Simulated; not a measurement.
# BSi$_{5}$: one change and its effect

System: BSi$_{5}$, charge −1, multiplicity 3.
Method of run 1: UKS PBE-D4/def2-TZVPD.

The geometry comes from this level: PBE-D4/def2-SVPD. Text and figures count atoms from 1; the logs count them from 0 in places.

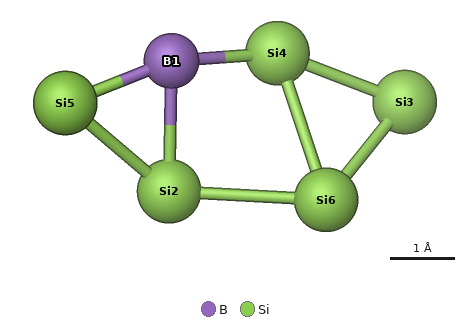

Figure 1. The structure as given in the input (ball-and-stick view, seen at a tilt; atoms are numbered from 1 in the order of the input).

### Input, run 1
```yaml
crystal:
  periodic: [false, false, false]
  atoms:
    - {symbol: B, position_ang: [0.194587, 0.900302, -1.100437]}
    - {symbol: Si, position_ang: [-1.182829, -0.645681, -0.765428]}
    - {symbol: Si, position_ang: [1.529739, -0.800422, 2.348859]}
    - {symbol: Si, position_ang: [1.240802, 0.200385, 0.351393]}
    - {symbol: Si, position_ang: [-1.077911, 0.990304, -2.491055]}
    - {symbol: Si, position_ang: [-0.704388, -0.644898, 1.656667]}
basis:
  gaussian: {orbitals: def2-TZVPD, initial_orbitals: start.molden}
total_charge: -1
magnetization: {spin_polarized: true, initial_magnetization: 2}
hamiltonian: {xc: pbe, dispersion: d4}
scf: {omitted_lower_state_checks: [starts]}
output: {orbitals: {seedname: orbitals}}
```

Command:
```bash
dft run in.yaml --threads 4 --pin off --events-out ev --progress --plain --max-ram 4787MiB
```

Hardware: 4 threads of Arm Neoverse V2, 23 GiB of memory available, shared host.

### Output (run 1)
```
Functional definition: PBE
  parameter kappa = 0.804
  parameter beta = 0.06672455060314922
  exchange = pbe_x(kappa = kappa, mu = beta*pi^2/3)
  correlation = pbe_c(beta = beta)
these checks for a lower state are left out or cut short: starts
1540 factors; their error is unknown
mean field evaluation 1: about -40042.3737 eV, gradient 9.6e0 eV
mean field evaluation 2: about -40042.5248 eV, gradient 2.8e-1 eV
mean field evaluation 4: about -40042.5587 eV, gradient 6.9e-2 eV
mean field evaluation 8: about -40042.5477 eV, gradient 1.0e-2 eV
mean field evaluation 16: about -40042.5477 eV, gradient 1.3e-5 eV
mean field -40042.54771006 eV, -1471.5364865311 hartree, gradient 6.0e-6 eV, S^2 2.013255; 0 other end points of the search recorded, 0 dependent functions left out
reference -40042.54775377 eV, -1471.5364881375 hartree; 39, 37 occupied and 213, 215 virtual orbitals, 1540 factors
Total energy: -40043.01374038 eV, -1471.5536128294 hartree
Checks for a lower state left out: starts
```

For run 2 the input was changed thus:
```diff
-magnetization: {spin_polarized: true, initial_magnetization: 2}
```

How does run 2 compare with run 1?

With the same method and basis, run 2 lies 29.1 kcal/mol lower. The HOMO goes from 0.38 to −0.82 eV. The LUMO goes from −0.68 to 0.61 eV. Where the LUMO lies below the HOMO, the two belong to different spins, or the levels aren't filled from the bottom. On the same kind of shared host run 2 took about 0.18 times as long.

### Output (run 2)
```
Functional definition: PBE
  parameter kappa = 0.804
  parameter beta = 0.06672455060314922
  exchange = pbe_x(kappa = kappa, mu = beta*pi^2/3)
  correlation = pbe_c(beta = beta)
these checks for a lower state are left out or cut short: starts
1540 factors; their error is unknown
mean field evaluation 1: about -40043.6830 eV, gradient 1.4e1 eV
mean field evaluation 2: about -40043.8236 eV, gradient 2.5e-1 eV
mean field evaluation 4: about -40043.8113 eV, gradient 7.9e-2 eV
mean field -40043.81129563 eV, -1471.5829224443 hartree, gradient 3.3e-5 eV, S^2 0.000000; 0 other end points of the search recorded, 0 dependent functions left out
reference -40043.81133899 eV, -1471.5829240375 hartree; 38, 38 occupied and 214, 214 virtual orbitals, 1540 factors
Total energy: -40044.27732559 eV, -1471.6000487295 hartree
Checks for a lower state left out: starts
```

### The two runs side by side

| quantity | run 1 | run 2 |
| --- | --- | --- |
| outcome | converged | converged |
| total energy (hartree) | −1471.553613 | −1471.600049 |
| HOMO (eV) | 0.38 | −0.82 |
| LUMO (eV) | −0.68 | 0.61 |
| ⟨S²⟩ | 2.013 | – |
| basis functions | 252 | 252 |
| wall time (shared host) | 19 s | 3.3 s |

For run 1: The highest filled orbital lies above zero: either the extra electron isn't bound at this level, or the self-interaction error of the functional lifts the level.
